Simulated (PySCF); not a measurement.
**SiHClO: geometry relaxation**

System: SiHClO.
Method: SVWN5/6-31G*, RKS (PySCF 2.14.0).

The geometry comes from this level: PBE0-D4/def2-TZVP. Figures and captions count atoms from 1; the log counts them from 0 in places.

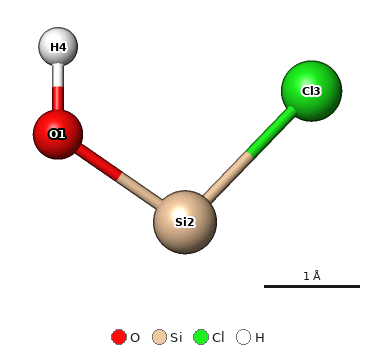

*The input geometry (ball-and-stick view, seen at a tilt; atoms are numbered from 1 in the order of the input).*

Input file (calc.py):
```python
from pyscf import gto, dft
from pyscf.geomopt.geometric_solver import kernel as optimise

system = gto.Mole()
system.atom = 'input.xyz'
system.verbose = 3
system.spin = 0
system.charge = 0
system.max_memory = 1860
system.basis = '6-31g*'
system.build()

mf = dft.RKS(system)
mf.xc = 'svwn'
mf.grids.level = 7
mf.conv_tol = 1e-10
converged, mol_eq = optimise(mf, maxsteps=60, convergence_set='GAU_TIGHT')
print('converged:', converged)
print(mol_eq.tostring())

mf.reset(mol_eq)
system = mol_eq
mf.kernel()
if not mf.converged:
    mf = mf.newton().run(mf.mo_coeff, mf.mo_occ)
energy = mf.e_tot
print(f'total energy: {energy:.8f} hartree')
```

File input.xyz:
```
4
ClHOSi
O     -0.911800     0.450200    -0.308700
Si    -0.434200    -0.789700     0.647000
Cl     1.662300    -0.701000     0.421400
H     -0.260800     0.980400    -0.780000
```

Run on 1 thread of Arm Neoverse V1, 24 GiB of memory available, shared host.

Launch command:
```bash
OMP_NUM_THREADS=1 python calc.py
```

The program's output:
```
#|     Arguments passed to driver run_optimizer():      |#
convergence_set           GAU_TIGHT
customengine              <pyscf.geomopt.geometric_solver.PySCFEngine object>
maxiter                   60
----------------------------------------------------------
Custom engine selected.
Bonds will be generated from interatomic distances less than 1.20 times sum of covalent radii
12 internal coordinates being used (instead of 12 Cartesians)
Internal coordinate system (atoms numbered from 1):
Distance 1-2
Distance 1-4
Distance 2-3
Angle 2-1-4
Angle 1-2-3
Dihedral 4-1-2-3
Translation-X 1-4
Translation-Y 1-4
Translation-Z 1-4
Rotation-A 1-4
Rotation-B 1-4
Rotation-C 1-4
<class 'geometric.internal.Distance'> : 3
<class 'geometric.internal.Angle'> : 2
<class 'geometric.internal.Dihedral'> : 1
<class 'geometric.internal.TranslationX'> : 1
<class 'geometric.internal.TranslationY'> : 1
<class 'geometric.internal.TranslationZ'> : 1
<class 'geometric.internal.RotationA'> : 1
<class 'geometric.internal.RotationB'> : 1
<class 'geometric.internal.RotationC'> : 1
> ===== Optimization Info: ====
> Job type: Energy minimization
> Maximum number of optimization cycles: 60
> Initial / maximum trust radius (Angstrom): 0.100 / 0.300
> Convergence Criteria:
> Will converge when all 5 criteria are reached:
>  |Delta-E| < 1.00e-06
>  RMS-Grad  < 1.00e-05
>  Max-Grad  < 1.50e-05
>  RMS-Disp  < 4.00e-05
>  Max-Disp  < 6.00e-05
> === End Optimization Info ===

Geometry optimization cycle 1
Cartesian coordinates (Angstrom)
 Atom        New coordinates             dX        dY        dZ
   O  -0.911800   0.450200  -0.308700    0.000000  0.000000  0.000000
  Si  -0.434200  -0.789700   0.647000    0.000000  0.000000  0.000000
  Cl   1.662300  -0.701000   0.421400    0.000000  0.000000  0.000000
   H  -0.260800   0.980400  -0.780000    0.000000  0.000000  0.000000

WARN: Mole.unit (angstrom) is changed to Bohr

converged SCF energy = -822.358208596145
--------------- RKS_Scanner gradients ---------------
         x                y                z
0 O     0.0143072156     0.0037252230    -0.0040340692
1 Si     0.0017383458     0.0077424729    -0.0063091142
2 Cl    -0.0032510886    -0.0007433376     0.0008305081
3 H    -0.0127941113    -0.0107227444     0.0095130569
----------------------------------------------
cycle 1: E = -822.358208596  dE = -822.358  norm(grad) = 0.0268067
Step    0 : Gradient = 1.340e-02/1.921e-02 (rms/max) Energy = -822.3582085961
Hessian Eigenvalues: 2.30000e-02 5.00000e-02 5.00000e-02 ... 2.50000e-01 4.47278e-01 5.48697e-01

Geometry optimization cycle 2
Cartesian coordinates (Angstrom)
 Atom        New coordinates             dX        dY        dZ
   O  -0.915312   0.448387  -0.306851   -0.003512 -0.001813  0.001849
  Si  -0.439592  -0.800653   0.656035   -0.005392 -0.010953  0.009035
  Cl   1.662096  -0.696479   0.417853   -0.000204  0.004521 -0.003547
   H  -0.251707   0.988577  -0.787353    0.009093  0.008177 -0.007353
converged SCF energy = -822.358717332626
--------------- RKS_Scanner gradients ---------------
         x                y                z
0 O     0.0022298044    -0.0011217260     0.0007327345
1 Si     0.0005183852     0.0014585434    -0.0012031979
2 Cl    -0.0014026389    -0.0001252671     0.0002031862
3 H    -0.0013450079    -0.0002102414     0.0002675381
----------------------------------------------
cycle 2: E = -822.358717333  dE = -0.000508736  norm(grad) = 0.00381578
Step    1 : Displace = 1.103e-02/1.518e-02 (rms/max) Trust = 1.000e-01 (=) Grad = 1.908e-03/2.601e-03 (rms/max) E (change) = -822.3587173326 (-5.087e-04) Quality = 1.087
Hessian Eigenvalues: 2.30000e-02 5.00000e-02 5.00000e-02 ... 2.50763e-01 4.18115e-01 5.53631e-01

Geometry optimization cycle 3
Cartesian coordinates (Angstrom)
 Atom        New coordinates             dX        dY        dZ
   O  -0.918727   0.449616  -0.307608   -0.003414  0.001229 -0.000757
  Si  -0.441811  -0.801416   0.656791   -0.002218 -0.000763  0.000756
  Cl   1.663046  -0.693963   0.415780    0.000950  0.002516 -0.002074
   H  -0.247050   0.985532  -0.785291    0.004657 -0.003046  0.002061
converged SCF energy = -822.358743838152
--------------- RKS_Scanner gradients ---------------
         x                y                z
0 O     0.0005803266    -0.0007415547     0.0005507984
1 Si     0.0000811960     0.0003583389    -0.0002920559
2 Cl    -0.0004219081    -0.0000925586     0.0001047797
3 H    -0.0002390811     0.0004770791    -0.0003632591
----------------------------------------------
cycle 3: E = -822.358743838  dE = -2.65055e-05  norm(grad) = 0.0014229
Step    2 : Displace = 4.079e-03/5.924e-03 (rms/max) Trust = 1.414e-01 (+) Grad = 7.114e-04/1.091e-03 (rms/max) E (change) = -822.3587438382 (-2.651e-05) Quality = 1.409
Hessian Eigenvalues: 2.30000e-02 4.99993e-02 5.00000e-02 ... 2.58031e-01 4.37085e-01 6.06366e-01

Geometry optimization cycle 4
Cartesian coordinates (Angstrom)
 Atom        New coordinates             dX        dY        dZ
   O  -0.921897   0.450894  -0.308452   -0.003170  0.001278 -0.000844
  Si  -0.444783  -0.801524   0.657072   -0.002972 -0.000108  0.000281
  Cl   1.662016  -0.689001   0.411901   -0.001030  0.004963 -0.003879
   H  -0.239923   0.979288  -0.780872    0.007126 -0.006244  0.004419
converged SCF energy = -822.358755575367
--------------- RKS_Scanner gradients ---------------
         x                y                z
0 O    -0.0001670135    -0.0001717763     0.0001503677
1 Si    -0.0002163168    -0.0001815735     0.0001613976
2 Cl     0.0002187054    -0.0000246124     0.0000031633
3 H     0.0001651724     0.0003792145    -0.0003146806
----------------------------------------------
cycle 4: E = -822.358755575  dE = -1.17372e-05  norm(grad) = 0.000710197
Step    3 : Displace = 6.545e-03/1.044e-02 (rms/max) Trust = 2.000e-01 (+) Grad = 3.551e-04/5.197e-04 (rms/max) E (change) = -822.3587555754 (-1.174e-05) Quality = 1.205
Hessian Eigenvalues: 2.30000e-02 4.99934e-02 5.00000e-02 ... 2.61998e-01 4.50218e-01 6.03190e-01

Geometry optimization cycle 5
Cartesian coordinates (Angstrom)
 Atom        New coordinates             dX        dY        dZ
   O  -0.922678   0.451208  -0.308686   -0.000781  0.000314 -0.000234
  Si  -0.445752  -0.801318   0.656960   -0.000969  0.000206 -0.000112
  Cl   1.660782  -0.686665   0.410135   -0.001234  0.002336 -0.001766
   H  -0.236974   0.976348  -0.778776    0.002949 -0.002939  0.002096
converged SCF energy = -822.358757211468
--------------- RKS_Scanner gradients ---------------
         x                y                z
0 O    -0.0000804396    -0.0000062093     0.0000116288
1 Si    -0.0001685473    -0.0001019004     0.0000942567
2 Cl     0.0001855477     0.0000035239    -0.0000169032
3 H     0.0000639941     0.0001058114    -0.0000887421
----------------------------------------------
cycle 5: E = -822.358757211  dE = -1.6361e-06  norm(grad) = 0.000334982
Step    4 : Displace = 2.898e-03/4.657e-03 (rms/max) Trust = 2.828e-01 (+) Grad = 1.675e-04/2.183e-04 (rms/max) E (change) = -822.3587572115 (-1.636e-06) Quality = 1.221
Hessian Eigenvalues: 2.30000e-02 4.99626e-02 5.00000e-02 ... 2.48585e-01 4.34166e-01 5.68624e-01

Geometry optimization cycle 6
Cartesian coordinates (Angstrom)
 Atom        New coordinates             dX        dY        dZ
   O  -0.922761   0.451202  -0.308711   -0.000084 -0.000006 -0.000024
  Si  -0.445814  -0.801214   0.656865   -0.000063  0.000104 -0.000095
  Cl   1.660218  -0.686061   0.409704   -0.000563  0.000603 -0.000431
   H  -0.236298   0.975575  -0.778240    0.000677 -0.000773  0.000536
converged SCF energy = -822.358757409758
--------------- RKS_Scanner gradients ---------------
         x                y                z
0 O     0.0000132684     0.0000027764    -0.0000024438
1 Si    -0.0000672488    -0.0000038075     0.0000084024
2 Cl     0.0000616770     0.0000053024    -0.0000091986
3 H    -0.0000071440    -0.0000030477     0.0000034804
----------------------------------------------
cycle 6: E = -822.35875741  dE = -1.98291e-07  norm(grad) = 9.37361e-05
Step    5 : Displace = 7.480e-04/1.158e-03 (rms/max) Trust = 3.000e-01 (+) Grad = 4.687e-05/6.788e-05 (rms/max) E (change) = -822.3587574098 (-1.983e-07) Quality = 1.144
Hessian Eigenvalues: 2.30000e-02 4.98810e-02 5.00000e-02 ... 2.49569e-01 4.47118e-01 5.90700e-01

Geometry optimization cycle 7
Cartesian coordinates (Angstrom)
 Atom        New coordinates             dX        dY        dZ
   O  -0.922763   0.451162  -0.308710   -0.000002 -0.000040  0.000000
  Si  -0.445723  -0.801218   0.656846    0.000092 -0.000003 -0.000019
  Cl   1.660122  -0.686054   0.409713   -0.000097  0.000008  0.000010
   H  -0.236319   0.975547  -0.778244   -0.000021 -0.000028 -0.000004
converged SCF energy = -822.35875742374
--------------- RKS_Scanner gradients ---------------
         x                y                z
0 O     0.0000156397    -0.0000034929     0.0000023703
1 Si    -0.0000204728     0.0000103084    -0.0000063056
2 Cl     0.0000140023     0.0000018973    -0.0000029731
3 H    -0.0000086199    -0.0000074850     0.0000071502
----------------------------------------------
cycle 7: E = -822.358757424  dE = -1.39819e-08  norm(grad) = 3.48932e-05
Step    6 : Displace = 6.801e-05/9.892e-05 (rms/max) Trust = 3.000e-01 (=) Grad = 1.745e-05/2.377e-05 (rms/max) E (change) = -822.3587574237 (-1.398e-08) Quality = 1.209
Hessian Eigenvalues: 2.30000e-02 4.92102e-02 5.00000e-02 ... 2.50253e-01 4.52825e-01 5.84979e-01

Geometry optimization cycle 8
Cartesian coordinates (Angstrom)
 Atom        New coordinates             dX        dY        dZ
   O  -0.922783   0.451130  -0.308718   -0.000020 -0.000032 -0.000008
  Si  -0.445675  -0.801243   0.656846    0.000048 -0.000025 -0.000000
  Cl   1.660111  -0.686073   0.409740   -0.000011 -0.000020  0.000027
   H  -0.236368   0.975553  -0.778276   -0.000049  0.000006 -0.000032
converged SCF energy = -822.358757425293
--------------- RKS_Scanner gradients ---------------
         x                y                z
0 O     0.0000041664    -0.0000024752     0.0000024142
1 Si    -0.0000017773     0.0000055502    -0.0000038864
2 Cl    -0.0000001911    -0.0000001959    -0.0000002528
3 H    -0.0000016504    -0.0000016483     0.0000019676
----------------------------------------------
cycle 8: E = -822.358757425  dE = -1.55251e-09  norm(grad) = 9.37188e-06
```

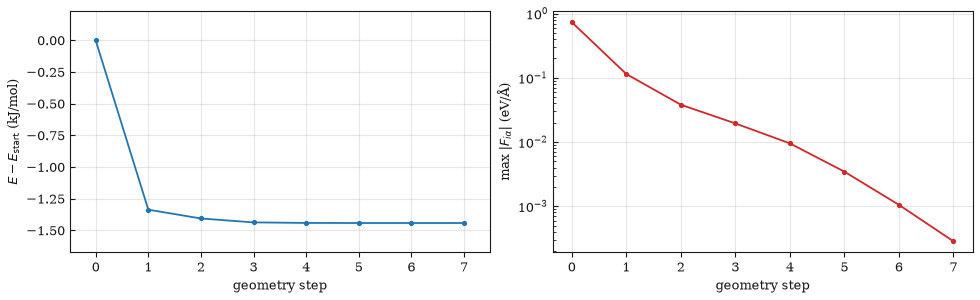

*Progress of the relaxation, step by step (steps are counted from 0).*

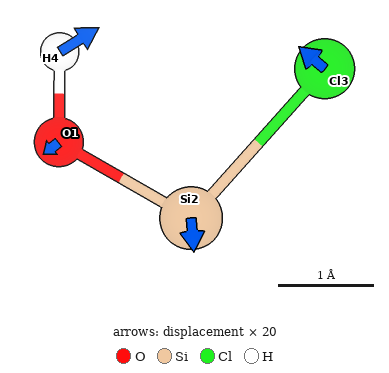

*The starting structure with the displacements as blue arrows, magnified 20 times (ball-and-stick view, seen at a tilt). The two geometries are laid on each other by the best rigid fit.*

The energy falls by 1.44 kJ/mol in 7 geometry steps. The largest force component goes from 0.74 to 0.00028 eV/Å. The atom that moves furthest after the best rigid fit is H4 (0.025 Å). Largest moves by element: H 0.025 Å, Cl 0.019 Å, Si 0.019 Å, O 0.011 Å. Among the contacts that change: O1–H4 0.963 → 0.983 Å, O1–Si2 1.637 → 1.652 Å, Si2–Cl3 2.110 → 2.123 Å. (Atoms are counted from 1 in the order of the input.)

```
Step    7 : Displace = 3.854e-05/4.765e-05 (rms/max) Trust = 3.000e-01 (=) Grad = 4.686e-06/7.005e-06 (rms/max) E (change) = -822.3587574253 (-1.553e-09) Quality = 1.044
Hessian Eigenvalues: 2.30000e-02 4.92102e-02 5.00000e-02 ... 2.50253e-01 4.52825e-01 5.84979e-01
Converged! =D

converged: True
O          -0.92278329        0.45113004       -0.30871821
Si         -0.44567470       -0.80124259        0.65684593
Cl          1.66011077       -0.68607348        0.40973988
H          -0.23636807        0.97555305       -0.77827610
converged SCF energy = -822.358757425317
total energy: -822.35875743 hartree
```

Trajectory as extended XYZ (Å, eV, eV/Å), 8 frames, from step=0 to step=7:
```
4
Properties=species:S:1:pos:R:3:forces:R:3 step=0 energy=-22377.50685
O    -0.9118    0.4502   -0.3087   -0.7357  -0.1916   0.2074
Si   -0.4342   -0.7897    0.6470   -0.0894  -0.3981   0.3244
Cl    1.6623   -0.7010    0.4214    0.1672   0.0382  -0.0427
H    -0.2608    0.9804   -0.7800    0.6579   0.5514  -0.4892
4
Properties=species:S:1:pos:R:3:forces:R:3 step=1 energy=-22377.52069
O    -0.9153    0.4484   -0.3069   -0.1147   0.0577  -0.0377
Si   -0.4396   -0.8007    0.6560   -0.0267  -0.0750   0.0619
Cl    1.6621   -0.6965    0.4179    0.0721   0.0064  -0.0104
H    -0.2517    0.9886   -0.7874    0.0692   0.0108  -0.0138
4
Properties=species:S:1:pos:R:3:forces:R:3 step=2 energy=-22377.52141
O    -0.9187    0.4496   -0.3076   -0.0298   0.0381  -0.0283
Si   -0.4418   -0.8014    0.6568   -0.0042  -0.0184   0.0150
Cl    1.6630   -0.6940    0.4158    0.0217   0.0048  -0.0054
H    -0.2470    0.9855   -0.7853    0.0123  -0.0245   0.0187
4
Properties=species:S:1:pos:R:3:forces:R:3 step=3 energy=-22377.52173
O    -0.9219    0.4509   -0.3085    0.0086   0.0088  -0.0077
Si   -0.4448   -0.8015    0.6571    0.0111   0.0093  -0.0083
Cl    1.6620   -0.6890    0.4119   -0.0112   0.0013  -0.0002
H    -0.2399    0.9793   -0.7809   -0.0085  -0.0195   0.0162
4
Properties=species:S:1:pos:R:3:forces:R:3 step=4 energy=-22377.52178
O    -0.9227    0.4512   -0.3087    0.0041   0.0003  -0.0006
Si   -0.4458   -0.8013    0.6570    0.0087   0.0052  -0.0048
Cl    1.6608   -0.6867    0.4101   -0.0095  -0.0002   0.0009
H    -0.2370    0.9763   -0.7788   -0.0033  -0.0054   0.0046
4
Properties=species:S:1:pos:R:3:forces:R:3 step=5 energy=-22377.52178
O    -0.9228    0.4512   -0.3087   -0.0007  -0.0001   0.0001
Si   -0.4458   -0.8012    0.6569    0.0035   0.0002  -0.0004
Cl    1.6602   -0.6861    0.4097   -0.0032  -0.0003   0.0005
H    -0.2363    0.9756   -0.7782    0.0004   0.0002  -0.0002
4
Properties=species:S:1:pos:R:3:forces:R:3 step=6 energy=-22377.52178
O    -0.9228    0.4512   -0.3087   -0.0008   0.0002  -0.0001
Si   -0.4457   -0.8012    0.6568    0.0011  -0.0005   0.0003
Cl    1.6601   -0.6861    0.4097   -0.0007  -0.0001   0.0002
H    -0.2363    0.9755   -0.7782    0.0004   0.0004  -0.0004
4
Properties=species:S:1:pos:R:3:forces:R:3 step=7 energy=-22377.52178
O    -0.9228    0.4511   -0.3087   -0.0002   0.0001  -0.0001
Si   -0.4457   -0.8012    0.6568    0.0001  -0.0003   0.0002
Cl    1.6601   -0.6861    0.4097    0.0000   0.0000   0.0000
H    -0.2364    0.9756   -0.7783    0.0001   0.0001  -0.0001
```

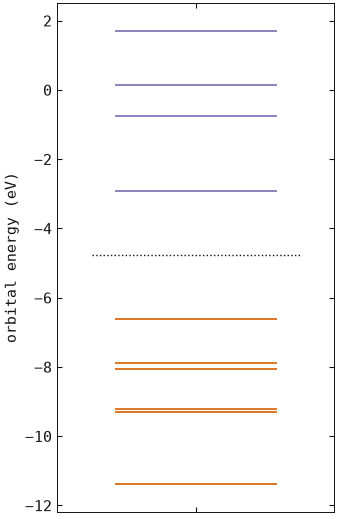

*Orbital energies near the frontier; the dotted line parts filled from empty levels, and levels within 0.02 eV of each other stand side by side.*

Highest filled −6.63 eV, lowest empty −2.93 eV, 3.70 eV apart.

Key numbers:

| quantity | value |
| --- | --- |
| outcome | converged |
| total energy | −822.358757 hartree |
| basis functions | 52 |
| HOMO | −6.63 eV |
| LUMO | −2.93 eV |
| dipole moment | 1.25 D |
| wall time | 66 s |
| peak memory | 0.33 GiB |
